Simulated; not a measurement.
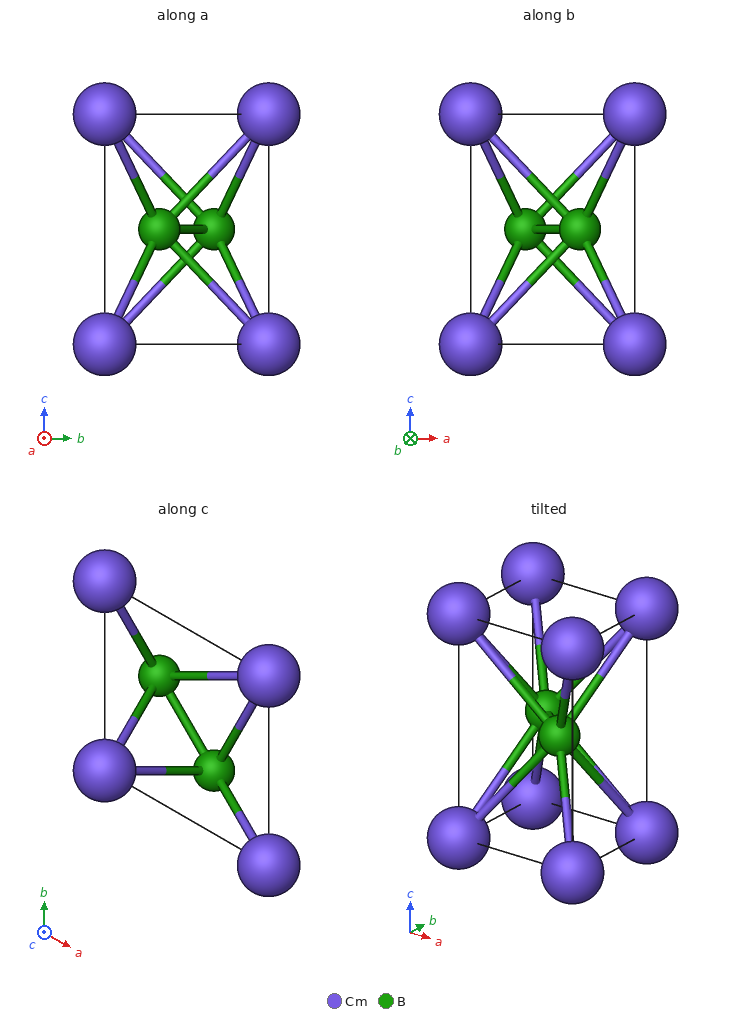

Crystal structure, ball-and-stick style, seen along the a axis, along the b axis, along the c axis and slightly off an axis. The lines enclose the conventional unit cell; boundary atoms appear with their images.

Lattice parameters: a = 3.3276 Å, b = 3.3276 Å, c = 4.0438 Å, α = 90.000°, β = 90.000°, γ = 120.000°.

### Transcribe the picture into a CIF with its space group and independent sites.

```cif
data_structure
_symmetry_space_group_name_H-M 'P 6/m m m'
_symmetry_Int_Tables_number 191
_cell_length_a 3.3276
_cell_length_b 3.3276
_cell_length_c 4.0438
_cell_angle_alpha 90.000
_cell_angle_beta 90.000
_cell_angle_gamma 120.000
_cell_volume 38.78
loop_
_atom_site_label
_atom_site_type_symbol
_atom_site_symmetry_multiplicity
_atom_site_Wyckoff_symbol
_atom_site_fract_x
_atom_site_fract_y
_atom_site_fract_z
_atom_site_occupancy
Cm1 Cm 1 a 0.0000 0.0000 0.0000 1
B1 B 2 d 0.3333 0.6667 0.5000 1
```

It goes back to a structure type filled with these elements by a generator (whether the compound takes this form wasn't checked). The cell was then set to another volume. It was relaxed at fixed volume with DFT PBE+U, scalar-relativistic, plane waves, PAW.

The PBE+U fixed-volume relaxation behind this (3 atoms in its input) took 20 s of wall time on 2 threads (processor not recorded). The program was a development build.
